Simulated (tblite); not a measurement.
## Geometry relaxation of C7H11FSi (part 2 of 2)

The same run, continued: C7H11FSi; GFN2-xTB geometry optimisation, gas phase (tblite 0.8.0). It belongs to a series of runs on one base structure; here: constitutional isomer.

Geometry of the input (Å):
```
C  2.8393  0.5348  0.1199
C  1.4545  0.5032  0.8002
Si 0.3469  -0.3834  -0.3309
C  -0.2113  -2.0360  0.2615
C  -1.5193  -1.9871  0.4013
C  -2.1616  -0.7764  0.0653
C  -1.4065  0.2276  -0.3449
C  -1.7923  1.5910  -0.7397
F  -1.2329  2.5867  0.0152
H  3.6599  0.4899  0.8399
H  2.8838  -0.3303  -0.5900
H  2.8472  1.4499  -0.5220
H  1.2031  1.5751  1.0177
H  1.6204  0.0132  1.7746
H  0.7882  -0.4230  -1.7244
H  0.4228  -2.8931  0.4911
H  -2.0693  -2.8869  0.7536
H  -3.2640  -0.6357  0.1412
H  -1.5192  1.7248  -1.8029
H  -2.8949  1.6663  -0.6298
```

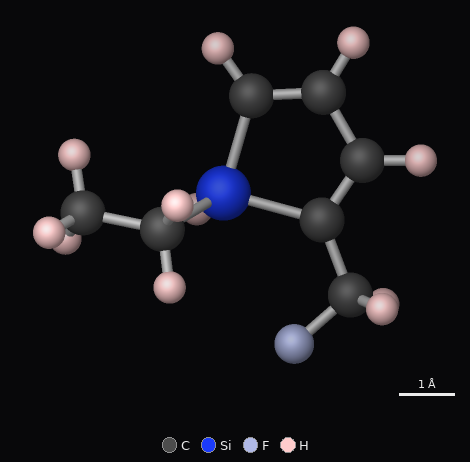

Figure 1. The geometry at step 114 of the log (ball-and-stick view, seen at a tilt).

### Trajectory as extended XYZ, continued
```
20
Properties=species:S:1:pos:R:3:forces:R:3 step=74 energy=-734.39236
C     2.9777    0.5712    0.1880   -0.0390   0.0030   0.0140
C     1.5610    0.5228    0.7494   -0.0130  -0.0100   0.0060
Si    0.3492   -0.3960   -0.3983    0.0140  -0.0390   0.0030
C    -0.2615   -2.0930    0.1654   -0.0130   0.0060  -0.0200
C    -1.5903   -2.0521    0.3240    0.0100  -0.0030   0.0010
C    -2.2425   -0.7792    0.0615    0.0190  -0.0100   0.0230
C    -1.4412    0.2270   -0.3089   -0.0020  -0.0190  -0.0090
C    -1.9023    1.5916   -0.6699   -0.0080  -0.0070  -0.0020
F    -1.0048    2.5476   -0.2371   -0.0030   0.0010   0.0000
H     3.6363    1.1187    0.8589    0.0160   0.0120   0.0110
H     3.3810   -0.4300    0.0595   -0.0110  -0.0190  -0.0140
H     2.9850    1.0692   -0.7778    0.0240  -0.0020  -0.0090
H     1.2066    1.5421    0.9068    0.0130  -0.0110  -0.0360
H     1.5806    0.0459    1.7305   -0.0040  -0.0110   0.0020
H     0.7828   -0.4388   -1.8038    0.0210   0.0280   0.0260
H     0.3063   -2.9943    0.3290   -0.0120   0.0380   0.0190
H    -2.1906   -2.8960    0.6356    0.0080   0.0050  -0.0040
H    -3.3161   -0.6952    0.1715    0.0260   0.0150  -0.0110
H    -1.9511    1.7025   -1.7615   -0.0420   0.0210   0.0050
H    -2.8713    1.8465   -0.2257   -0.0030   0.0010  -0.0050
20
Properties=species:S:1:pos:R:3:forces:R:3 step=80 energy=-734.39468
C     2.9792    0.5665    0.1967    0.0020  -0.0140  -0.0050
C     1.5552    0.5380    0.7380   -0.0180  -0.0080   0.0030
Si    0.3524   -0.4006   -0.4001   -0.0060   0.0160  -0.0470
C    -0.2599   -2.0964    0.1592    0.0160   0.0050   0.0220
C    -1.5885   -2.0581    0.3144    0.0010   0.0030   0.0060
C    -2.2377   -0.7837    0.0624   -0.0140   0.0230  -0.0440
C    -1.4386    0.2221   -0.3123    0.0110   0.0320   0.0040
C    -1.9047    1.5895   -0.6584   -0.0090   0.0320  -0.0120
F    -0.9803    2.5394   -0.2666   -0.0470  -0.0260  -0.0240
H     3.6335    1.1093    0.8776    0.0120  -0.0320  -0.0160
H     3.3648   -0.4433    0.0760    0.0280   0.0150   0.0060
H     3.0138    1.0611   -0.7716   -0.0120  -0.0200   0.0260
H     1.2068    1.5633    0.8620   -0.0070  -0.0100   0.0030
H     1.5572    0.0804    1.7287    0.0050   0.0240   0.0090
H     0.7928   -0.4427   -1.8026    0.0160   0.0200   0.0080
H     0.3064   -2.9950    0.3312    0.0260  -0.0160  -0.0070
H    -2.1891   -2.9047    0.6144   -0.0070  -0.0150   0.0210
H    -3.3090   -0.6926    0.1722   -0.0340  -0.0100   0.0140
H    -2.0056    1.7010   -1.7469    0.0010   0.0070   0.0150
H    -2.8538    1.8573   -0.1775    0.0360  -0.0250   0.0170
20
Properties=species:S:1:pos:R:3:forces:R:3 step=87 energy=-734.39795
C     2.9777    0.5484    0.2149    0.0320  -0.0090  -0.0080
C     1.5423    0.5539    0.7268    0.0180  -0.0020   0.0010
Si    0.3551   -0.4014   -0.4131    0.0070   0.0410  -0.0200
C    -0.2523   -2.0966    0.1515    0.0110   0.0070  -0.0180
C    -1.5821   -2.0628    0.2979   -0.0010   0.0040   0.0020
C    -2.2340   -0.7880    0.0500    0.0020   0.0170   0.0040
C    -1.4375    0.2206   -0.3244    0.0240   0.0020  -0.0170
C    -1.9118    1.5925   -0.6441    0.0070  -0.0150   0.0110
F    -0.9511    2.5336   -0.3334   -0.0080  -0.0020  -0.0120
H     3.6305    1.1049    0.8865   -0.0240  -0.0090  -0.0010
H     3.3617   -0.4662    0.1333   -0.0190  -0.0030   0.0100
H     3.0326    1.0096   -0.7681    0.0040  -0.0050   0.0050
H     1.1990    1.5852    0.8006    0.0220   0.0170   0.0160
H     1.5187    0.1395    1.7352   -0.0120  -0.0080   0.0090
H     0.8257   -0.4345   -1.8056   -0.0210   0.0050   0.0030
H     0.3197   -2.9926    0.3200    0.0030  -0.0140  -0.0040
H    -2.1817   -2.9132    0.5909   -0.0030   0.0000   0.0270
H    -3.3037   -0.6948    0.1791   -0.0160  -0.0210  -0.0140
H    -2.1030    1.7055   -1.7200   -0.0100  -0.0150   0.0110
H    -2.8111    1.8670   -0.0809   -0.0160   0.0090  -0.0040
20
Properties=species:S:1:pos:R:3:forces:R:3 step=94 energy=-734.40113
C     2.9807    0.5190    0.2421    0.0130  -0.0010   0.0150
C     1.5335    0.5773    0.7178    0.0180  -0.0070  -0.0450
Si    0.3585   -0.3847   -0.4324    0.0070   0.0010   0.0290
C    -0.2367   -2.0899    0.1235   -0.0030   0.0030   0.0130
C    -1.5657   -2.0621    0.2811   -0.0100  -0.0020   0.0220
C    -2.2267   -0.7927    0.0363   -0.0080  -0.0140   0.0000
C    -1.4380    0.2224   -0.3366    0.0150  -0.0170   0.0350
C    -1.9272    1.5945   -0.6254   -0.0020  -0.0460   0.0000
F    -0.9327    2.5276   -0.4301    0.0250   0.0360  -0.0180
H     3.6240    1.0978    0.9028    0.0120  -0.0200   0.0130
H     3.3483   -0.5036    0.2145   -0.0140  -0.0220   0.0260
H     3.0676    0.9336   -0.7589   -0.0020   0.0030  -0.0060
H     1.2252    1.6227    0.7413   -0.0260  -0.0210   0.0320
H     1.4668    0.1994    1.7402    0.0080   0.0170  -0.0500
H     0.8368   -0.4148   -1.8212   -0.0220   0.0210  -0.0080
H     0.3348   -2.9870    0.2913    0.0240   0.0190  -0.0130
H    -2.1622   -2.9085    0.5928    0.0280  -0.0200  -0.0150
H    -3.2980   -0.7144    0.1644   -0.0010   0.0160   0.0010
H    -2.2354    1.6924   -1.6732   -0.0110   0.0190  -0.0550
H    -2.7584    1.8817    0.0267   -0.0510   0.0370   0.0220
20
Properties=species:S:1:pos:R:3:forces:R:3 step=100 energy=-734.40628
C     2.9876    0.4830    0.2758   -0.0080  -0.0140  -0.0320
C     1.5289    0.6102    0.6944   -0.0060   0.0170   0.0370
Si    0.3560   -0.3618   -0.4464   -0.0170   0.0220   0.0080
C    -0.2155   -2.0796    0.0988   -0.0010   0.0350   0.0270
C    -1.5429   -2.0653    0.2780    0.0080  -0.0030  -0.0360
C    -2.2238   -0.8053    0.0295    0.0170   0.0060   0.0330
C    -1.4458    0.2244   -0.3276   -0.0400   0.0200  -0.0260
C    -1.9495    1.5941   -0.6106   -0.0150   0.0610  -0.0020
F    -0.9266    2.5193   -0.5534   -0.0280  -0.0340  -0.0030
H     3.6341    1.0535    0.9410   -0.0100  -0.0190   0.0040
H     3.3056   -0.5564    0.2934    0.0210  -0.0110   0.0150
H     3.1231    0.8601   -0.7347    0.0230   0.0000  -0.0010
H     1.2508    1.6647    0.6858   -0.0110  -0.0260  -0.0430
H     1.4172    0.2699    1.7238    0.0020  -0.0300   0.0470
H     0.8165   -0.3669   -1.8398   -0.0110   0.0150  -0.0330
H     0.3703   -2.9715    0.2506   -0.0070   0.0490   0.0130
H    -2.1199   -2.9210    0.6017    0.0030   0.0030  -0.0410
H    -3.2986   -0.7389    0.1396    0.0300  -0.0170   0.0410
H    -2.3698    1.6781   -1.6232    0.0130  -0.0510   0.0350
H    -2.7028    1.9201    0.1202    0.0370  -0.0210  -0.0450
20
Properties=species:S:1:pos:R:3:forces:R:3 step=107 energy=-734.41624
C     2.9922    0.3998    0.3299    0.0390  -0.0100  -0.0160
C     1.5282    0.6492    0.6703   -0.0040  -0.0060  -0.0230
Si    0.3497   -0.2944   -0.4832   -0.0410  -0.0400  -0.0410
C    -0.1657   -2.0221    0.0772   -0.0070  -0.0180  -0.0200
C    -1.4910   -2.0505    0.2671    0.0250  -0.0180  -0.0260
C    -2.2126   -0.8124    0.0268    0.0300  -0.0260  -0.0190
C    -1.4672    0.2382   -0.3399   -0.0240  -0.0110   0.0130
C    -2.0048    1.5972   -0.6050   -0.0100   0.0160   0.0260
F    -0.9809    2.5097   -0.7492   -0.0330  -0.0200  -0.0490
H     3.6454    0.9168    1.0310   -0.0030   0.0420  -0.0140
H     3.2248   -0.6620    0.3818   -0.0190   0.0120  -0.0280
H     3.2227    0.7511   -0.6753   -0.0320  -0.0350   0.0780
H     1.3094    1.7138    0.5933    0.0670   0.0230   0.0110
H     1.3506    0.3622    1.7073   -0.0270   0.0020   0.0200
H     0.7849   -0.2724   -1.8873   -0.0140   0.0150   0.0370
H     0.4478   -2.8951    0.2223    0.0110   0.0150   0.0150
H    -2.0343   -2.9270    0.5923   -0.0210   0.0100  -0.0200
H    -3.2886   -0.7868    0.1411    0.0330   0.0270   0.0510
H    -2.5947    1.6375   -1.5311    0.0560   0.0030   0.0070
H    -2.6211    1.9581    0.2276   -0.0270   0.0190  -0.0010
20
Properties=species:S:1:pos:R:3:forces:R:3 step=114 energy=-734.42249
C     2.9847    0.3382    0.3659    0.0020   0.0050  -0.0090
C     1.5271    0.6661    0.6648    0.0090   0.0090   0.0110
Si    0.3396   -0.2436   -0.5058   -0.0080  -0.0210  -0.0350
C    -0.1282   -1.9855    0.0491    0.0170  -0.0100  -0.0170
C    -1.4497   -2.0443    0.2543   -0.0060  -0.0040   0.0220
C    -2.2008   -0.8198    0.0321    0.0120  -0.0070   0.0060
C    -1.4841    0.2500   -0.3343   -0.0080   0.0050   0.0080
C    -2.0413    1.6000   -0.6056   -0.0050  -0.0070  -0.0320
F    -1.0278    2.4943   -0.8800   -0.0230   0.0030   0.0090
H     3.6447    0.8493    1.0650    0.0110  -0.0130   0.0020
H     3.1629   -0.7318    0.4434    0.0080   0.0090   0.0210
H     3.2505    0.6509   -0.6408   -0.0120   0.0020  -0.0020
H     1.3732    1.7408    0.5734    0.0160   0.0110  -0.0060
H     1.3073    0.3997    1.7001   -0.0180   0.0160   0.0020
H     0.7542   -0.1792   -1.9135    0.0040   0.0030   0.0310
H     0.5154   -2.8357    0.1995   -0.0240  -0.0110  -0.0180
H    -1.9739   -2.9305    0.5848   -0.0030  -0.0020  -0.0160
H    -3.2735   -0.8165    0.1730    0.0100   0.0190   0.0140
H    -2.6989    1.6038   -1.4863    0.0110   0.0020   0.0460
H    -2.5864    2.0045    0.2579    0.0060  -0.0090  -0.0370
20
Properties=species:S:1:pos:R:3:forces:R:3 step=121 energy=-734.42431
C     2.9835    0.3318    0.3759   -0.0110   0.0060  -0.0020
C     1.5260    0.6711    0.6663    0.0150   0.0140   0.0130
Si    0.3410   -0.2403   -0.5062    0.0030  -0.0390  -0.0370
C    -0.1250   -1.9876    0.0361   -0.0140  -0.0050   0.0090
C    -1.4452   -2.0455    0.2526    0.0010   0.0030  -0.0320
C    -2.1959   -0.8191    0.0398    0.0010   0.0040   0.0340
C    -1.4824    0.2508   -0.3326   -0.0040   0.0120   0.0100
C    -2.0424    1.5993   -0.6062   -0.0150  -0.0010  -0.0150
F    -1.0344    2.4940   -0.8990   -0.0240  -0.0190  -0.0060
H     3.6515    0.8563    1.0581   -0.0270   0.0030  -0.0040
H     3.1638   -0.7358    0.4793   -0.0190   0.0060   0.0040
H     3.2393    0.6210   -0.6406    0.0250  -0.0100   0.0110
H     1.3825    1.7463    0.5597    0.0050  -0.0020   0.0000
H     1.2895    0.4193    1.7017    0.0250   0.0140   0.0020
H     0.7582   -0.1656   -1.9115    0.0080  -0.0020   0.0100
H     0.5136   -2.8435    0.1743    0.0010   0.0000  -0.0200
H    -1.9707   -2.9361    0.5690    0.0070   0.0120   0.0070
H    -3.2662   -0.8130    0.1961   -0.0020   0.0120  -0.0080
H    -2.7152    1.5957   -1.4750    0.0300   0.0050   0.0200
H    -2.5768    2.0117    0.2591   -0.0040  -0.0130   0.0040
20
Properties=species:S:1:pos:R:3:forces:R:3 step=127 energy=-734.42625
C     2.9834    0.3095    0.3985   -0.0010   0.0080  -0.0010
C     1.5288    0.6863    0.6572    0.0170   0.0020  -0.0050
Si    0.3430   -0.2278   -0.5168   -0.0040   0.0190   0.0220
C    -0.1152   -1.9801    0.0151   -0.0040  -0.0070  -0.0230
C    -1.4325   -2.0419    0.2466   -0.0080  -0.0090   0.0070
C    -2.1889   -0.8158    0.0571    0.0020  -0.0070  -0.0230
C    -1.4828    0.2549   -0.3263    0.0030   0.0030  -0.0090
C    -2.0595    1.5950   -0.6035    0.0000   0.0150   0.0130
F    -1.0683    2.4858   -0.9564   -0.0170   0.0110   0.0240
H     3.6485    0.8391    1.0794   -0.0140  -0.0080   0.0020
H     3.1382   -0.7586    0.5326   -0.0100   0.0070   0.0080
H     3.2672    0.5667   -0.6193   -0.0020  -0.0090   0.0100
H     1.4137    1.7624    0.5240   -0.0180  -0.0170  -0.0050
H     1.2763    0.4653    1.6962    0.0040   0.0080  -0.0240
H     0.7584   -0.1327   -1.9201    0.0070  -0.0110  -0.0090
H     0.5215   -2.8414    0.1242    0.0130   0.0110   0.0020
H    -1.9494   -2.9385    0.5582   -0.0160  -0.0020   0.0140
H    -3.2590   -0.8100    0.2181    0.0160  -0.0090   0.0110
H    -2.7655    1.5742   -1.4441    0.0060  -0.0130   0.0070
H    -2.5628    2.0185    0.2762    0.0250   0.0080  -0.0190
20
Properties=species:S:1:pos:R:3:forces:R:3 step=134 energy=-734.42723
C     2.9814    0.2940    0.4137   -0.0070  -0.0010   0.0010
C     1.5302    0.6966    0.6480   -0.0090  -0.0040  -0.0060
Si    0.3448   -0.2189   -0.5258   -0.0020   0.0100   0.0050
C    -0.1078   -1.9759   -0.0035    0.0070   0.0030   0.0050
C    -1.4228   -2.0407    0.2402    0.0030  -0.0010   0.0140
C    -2.1807   -0.8146    0.0590   -0.0020  -0.0040  -0.0040
C    -1.4810    0.2591   -0.3286   -0.0020  -0.0050  -0.0010
C    -2.0706    1.5951   -0.6001    0.0100   0.0100   0.0170
F    -1.0967    2.4917   -0.9842   -0.0030  -0.0060   0.0050
H     3.6452    0.8205    1.0978   -0.0040  -0.0010   0.0010
H     3.1138   -0.7748    0.5650    0.0010   0.0080   0.0060
H     3.2844    0.5311   -0.6030   -0.0010  -0.0020   0.0000
H     1.4263    1.7715    0.4978    0.0060  -0.0110  -0.0110
H     1.2654    0.4955    1.6875   -0.0150  -0.0010  -0.0070
H     0.7643   -0.1228   -1.9271    0.0050  -0.0030  -0.0220
H     0.5363   -2.8325    0.0995   -0.0040  -0.0010   0.0020
H    -1.9400   -2.9359    0.5569    0.0090  -0.0030  -0.0010
H    -3.2480   -0.8116    0.2350   -0.0010  -0.0010  -0.0070
H    -2.7992    1.5597   -1.4205    0.0070   0.0110   0.0050
H    -2.5505    2.0235    0.2895   -0.0010   0.0010  -0.0040
20
Properties=species:S:1:pos:R:3:forces:R:3 step=141 energy=-734.42837
C     2.9742    0.2770    0.4370    0.0080  -0.0030  -0.0070
C     1.5251    0.7080    0.6257   -0.0060   0.0070  -0.0130
Si    0.3456   -0.2124   -0.5493    0.0020  -0.0030   0.0090
C    -0.0966   -1.9702   -0.0201    0.0020  -0.0050  -0.0060
C    -1.4090   -2.0409    0.2351   -0.0010   0.0040  -0.0090
C    -2.1726   -0.8170    0.0612    0.0010   0.0070   0.0020
C    -1.4797    0.2611   -0.3272    0.0070  -0.0010  -0.0130
C    -2.0765    1.5977   -0.5834    0.0050  -0.0050  -0.0180
F    -1.1156    2.4924   -1.0031    0.0040  -0.0110   0.0070
H     3.6302    0.8086    1.1250   -0.0120  -0.0060  -0.0010
H     3.0869   -0.7901    0.6135   -0.0010   0.0050   0.0090
H     3.3050    0.4884   -0.5772   -0.0020  -0.0090   0.0060
H     1.4464    1.7789    0.4399   -0.0080   0.0170   0.0060
H     1.2294    0.5432    1.6633    0.0020  -0.0030  -0.0090
H     0.7701   -0.1213   -1.9513   -0.0250   0.0030   0.0160
H     0.5498   -2.8258    0.0745    0.0070  -0.0020   0.0040
H    -1.9196   -2.9395    0.5532    0.0070   0.0070   0.0030
H    -3.2388   -0.8178    0.2439   -0.0010   0.0000   0.0070
H    -2.8300    1.5566   -1.3807    0.0000   0.0230   0.0030
H    -2.5293    2.0338    0.3168    0.0090  -0.0240   0.0020
20
Properties=species:S:1:pos:R:3:forces:R:3 step=147 energy=-734.42952
C     2.9618    0.2675    0.4510   -0.0030   0.0060  -0.0010
C     1.5155    0.7212    0.6072    0.0030  -0.0030   0.0160
Si    0.3454   -0.2106   -0.5643    0.0030  -0.0060  -0.0170
C    -0.0870   -1.9694   -0.0342   -0.0050  -0.0010   0.0100
C    -1.3977   -2.0419    0.2295    0.0020  -0.0050  -0.0040
C    -2.1664   -0.8204    0.0604    0.0000  -0.0060  -0.0060
C    -1.4779    0.2585   -0.3333   -0.0010  -0.0090  -0.0130
C    -2.0705    1.5992   -0.5727   -0.0050  -0.0060  -0.0090
F    -1.1106    2.4886   -1.0054   -0.0030  -0.0060   0.0110
H     3.6129    0.8076    1.1362    0.0080   0.0090  -0.0030
H     3.0606   -0.7960    0.6566   -0.0190   0.0100   0.0050
H     3.3085    0.4482   -0.5635    0.0100   0.0000   0.0070
H     1.4489    1.7900    0.4021    0.0120  -0.0130   0.0050
H     1.1989    0.5759    1.6416    0.0160   0.0090   0.0050
H     0.7643   -0.1188   -1.9661   -0.0130   0.0060  -0.0150
H     0.5616   -2.8235    0.0595    0.0060   0.0010  -0.0010
H    -1.9011   -2.9414    0.5549   -0.0130  -0.0040   0.0000
H    -3.2314   -0.8247    0.2492    0.0000   0.0030   0.0140
H    -2.8414    1.5721   -1.3537    0.0010   0.0110   0.0030
H    -2.4997    2.0284    0.3421    0.0030   0.0050  -0.0050
20
Properties=species:S:1:pos:R:3:forces:R:3 step=154 energy=-734.43024
C     2.9528    0.2535    0.4744   -0.0010   0.0000   0.0030
C     1.5114    0.7338    0.5877    0.0010   0.0000  -0.0050
Si    0.3458   -0.2058   -0.5847   -0.0010   0.0010  -0.0020
C    -0.0767   -1.9672   -0.0534    0.0000   0.0030  -0.0020
C    -1.3849   -2.0446    0.2214    0.0010  -0.0010   0.0010
C    -2.1583   -0.8243    0.0642   -0.0010   0.0010   0.0000
C    -1.4776    0.2559   -0.3389   -0.0040   0.0010  -0.0020
C    -2.0723    1.5983   -0.5626    0.0010   0.0050   0.0080
F    -1.1206    2.4840   -1.0204    0.0020  -0.0020   0.0010
H     3.5986    0.8066    1.1546    0.0060  -0.0020  -0.0010
H     3.0271   -0.8038    0.7175    0.0010   0.0070   0.0010
H     3.3238    0.3954   -0.5376    0.0040  -0.0050   0.0000
H     1.4685    1.7973    0.3528   -0.0010   0.0030   0.0000
H     1.1740    0.6237    1.6198    0.0010  -0.0020  -0.0010
H     0.7485   -0.1058   -1.9911    0.0010   0.0010   0.0010
H     0.5768   -2.8190    0.0288   -0.0040   0.0010   0.0030
H    -1.8843   -2.9459    0.5485   -0.0020  -0.0040  -0.0020
H    -3.2198   -0.8295    0.2721   -0.0010  -0.0030   0.0010
H    -2.8656    1.5781   -1.3203   -0.0020  -0.0030  -0.0070
H    -2.4725    2.0300    0.3642   -0.0010  -0.0020   0.0010
```

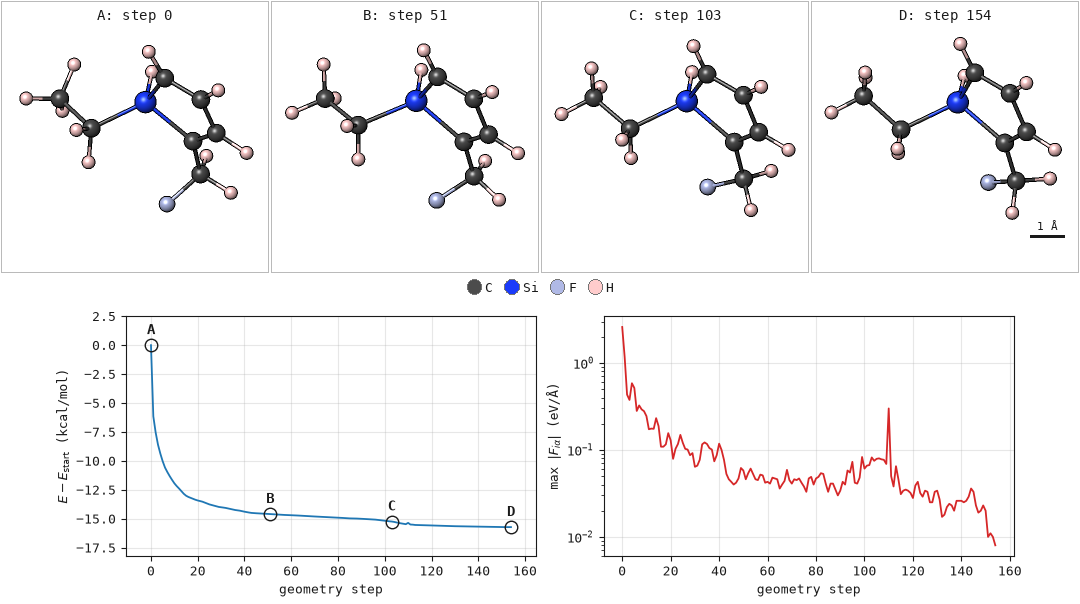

Figure 2. Frames of the relaxation (ball-and-stick view, seen at a tilt) above the curves, on which the letters mark them (steps are counted from 0).

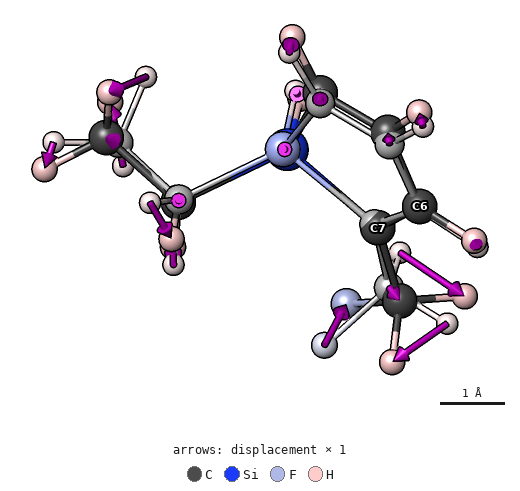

Figure 3. Start (faint) and end (solid) with the displacements as pink arrows, at true length (ball-and-stick view, seen at a tilt). The two geometries are laid on each other by the best rigid fit. After 154 geometry steps the energy has fallen by 15.7 kcal/mol. Largest force component: 2.6 eV/Å at the start, 0.008 eV/Å at the end. The largest move after the best rigid fit is that of H19, 1.43 Å. Largest moves by element: H 1.43 Å, F 1.05 Å, C 0.48 Å, Si 0.31 Å. Among the contacts that change: C2–Si3 1.814 → 1.902 Å, Si3–C4 1.842 → 1.888 Å, C5–C6 1.411 → 1.453 Å, Si3–C7 1.857 → 1.897 Å. Among the angles that change: Si3–C2–H13 116.8° → 109.0°, C1–C2–Si3 106.4° → 112.2°, H10–C1–H12 114.0° → 108.2°. (Atoms are counted from 1 in the order of the input.)

The GFN2-xTB geometry optimisation behind this (20 atoms in its input) took 2.3 s of wall time on one thread of Arm Neoverse N1, with a peak memory of 0.18 GiB. The host was shared, so the time is rough.
